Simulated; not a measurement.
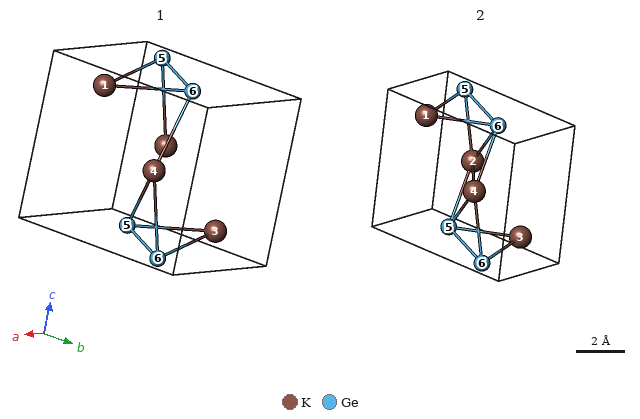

Two geometries of a crystal of K2Ge (a generated structure, set up in I4/mcm) (coarse preliminary run), drawn at one scale. One is the start of a relaxation, the other its converged end. A ball-and-stick model of the cell of the calculation, seen slightly off an axis.

Computed with DFT PBE, scalar-relativistic, plane waves, PAW. Settings: plane-wave cutoff 420 eV; k-point mesh 4 × 4 × 4; occupations gaussian; smearing width 0.1 eV; no spin polarisation; cell and atoms relaxed; force threshold 0.04 eV/Å; at most 70 steps.

Question: Which one is relaxed?

Answer: Structure 1 is the relaxed one. Over 9 accepted moves (11 points after the start) the energy falls by 548 meV per atom. The largest force component goes from 0.33 to 0.02 eV/Å. The pressure goes from 14.98 to 0.14 GPa. The SCF was repeated twice at an unchanged geometry on a basis and grid sized afresh for the cell, which shifted the energy by 23.3 meV per atom at most. The largest moves relative to the cell, 0.009 Å, are those of K1, K2, K3 and K4. K2 goes along [−1 1 0]. Ge stays in place. Cell: a = b = c 5.822 → 7.145 Å (+22.7 %), α 105.6° → 98.5°, β 105.6° → 98.5°, γ 117.6° → 134.6°. Volume +60.1 %. Some distances before and after: K1–K3 3.299 → 4.350 Å, K1–Ge5 3.030 → 3.744 Å, Ge5–Ge6 3.016 → 2.755 Å, K1–K3 (another image) 3.453 → 3.553 Å. Among the angles between lasting bonds that change: K2–K4–K2 121.7° → 101.7°, Ge5–K4–Ge6 110.5° → 123.4°, K2–K4–Ge5 107.4° → 95.5°. The space group stays I4/mcm (No. 140).

The PBE cell relaxation behind this (6 atoms in its input) took 80 s on one thread of Arm Neoverse V1, with a peak memory of 0.49 GiB. Launch command: `dft run input.yaml --threads 1 --pin off --max-ram 2560MiB --backend cpu --events-out ev --progress --plain --runs-dir out`. The host was shared, so the time is rough. The program was a development build.
